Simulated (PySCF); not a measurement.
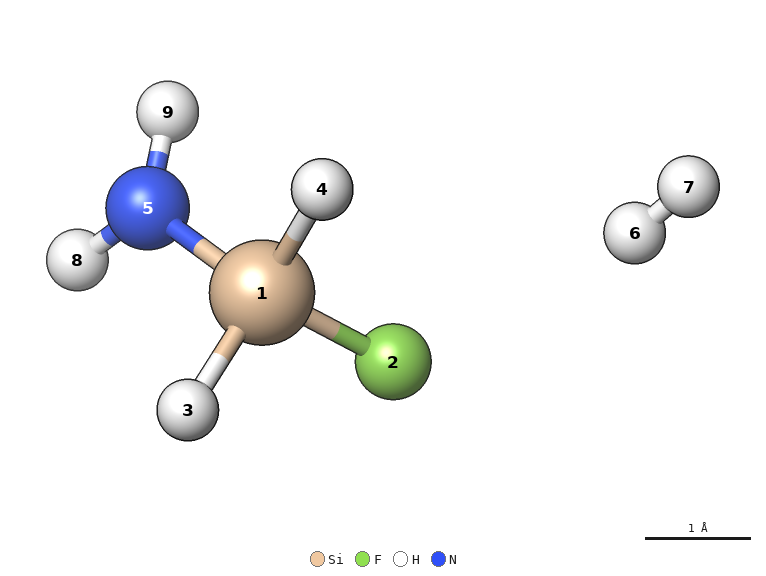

Computed geometry: PBE0-D4/def2-TZVP optimisation. No frequency run is at hand to confirm it as a minimum.

Estimate the angles F2–Si1–H3, F2–Si1–H4, F2–Si1–N5, H3–Si1–N5, H4–Si1–N5, Si1–N5–H8, Si1–N5–H9.

```tsv
angle	degrees
F2–Si1–H3	105.7
F2–Si1–H4	105.7
F2–Si1–N5	114.5
H3–Si1–N5	108.5
H4–Si1–N5	108.4
Si1–N5–H8	122.1
Si1–N5–H9	121.9
```

A run of the PBE0-D4/def2-TZVP calculation behind this (9 atoms in its input) took 4.6 min of wall time on 4 threads of Arm Neoverse V2. The host was shared with other jobs.
